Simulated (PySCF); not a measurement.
```xyz
13

O     2.7114   -0.3074    2.0788
C     2.7376   -0.0851    0.9043
O     1.7025    0.0364    0.0881
C     0.4250   -0.1044    0.6258
C    -0.6412    0.0032   -0.1257
C    -2.1014   -0.0252   -0.2131
C    -1.2496    0.2308   -1.4383
H     3.6608    0.0548    0.3165
H     0.4036   -0.3047    1.6895
H    -2.6572    0.7977    0.2130
H    -2.6029   -0.9780   -0.1203
H    -1.1692   -0.5466   -2.1846
H    -1.2237    1.2289   -1.8516
```

Geometry: GFN2-xTB.

Computed with CAM-B3LYP/def2-SVPD, SCF density, gas phase in PySCF.

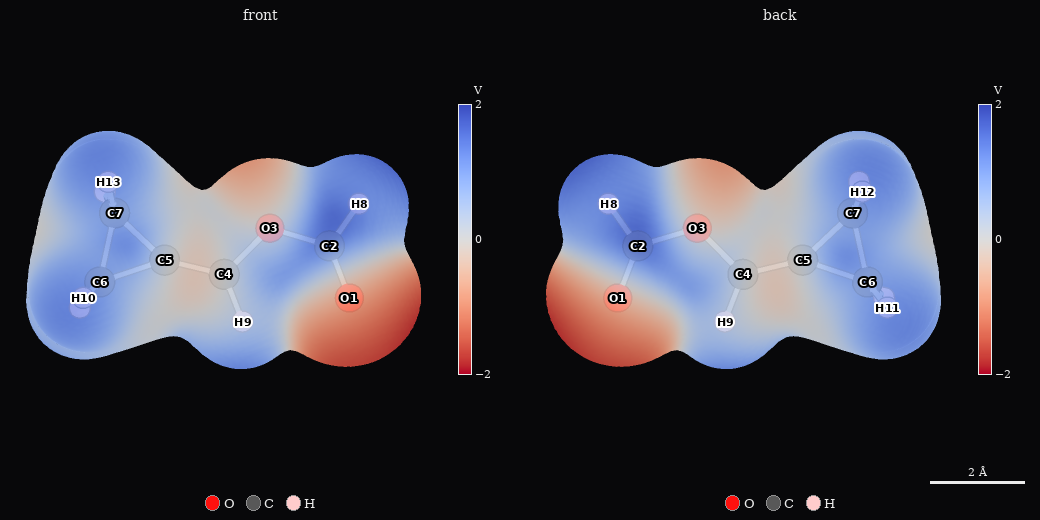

C$_{5}$H$_{6}$O$_{2}$ (SMILES O=COC=C1CC1). The molecular electrostatic potential painted on the density surface at 0.004 e/bohr³, seen from the front and from behind; red is negative and blue positive.

Where is the surface potential most negative and most positive?

Answer. The most negative region (about −1.8 V) lies over O1, the most positive (about +1.6 V) over C2 and H8. O1 is a likely acceptor of a hydrogen bond.

The TDDFT CAM-B3LYP/def2-SVPD run behind this (13 atoms in its input) took 60 s of wall time on one thread of Arm Neoverse N1, with a peak memory of 0.85 GiB. The host was shared with other jobs, which can slow a run.
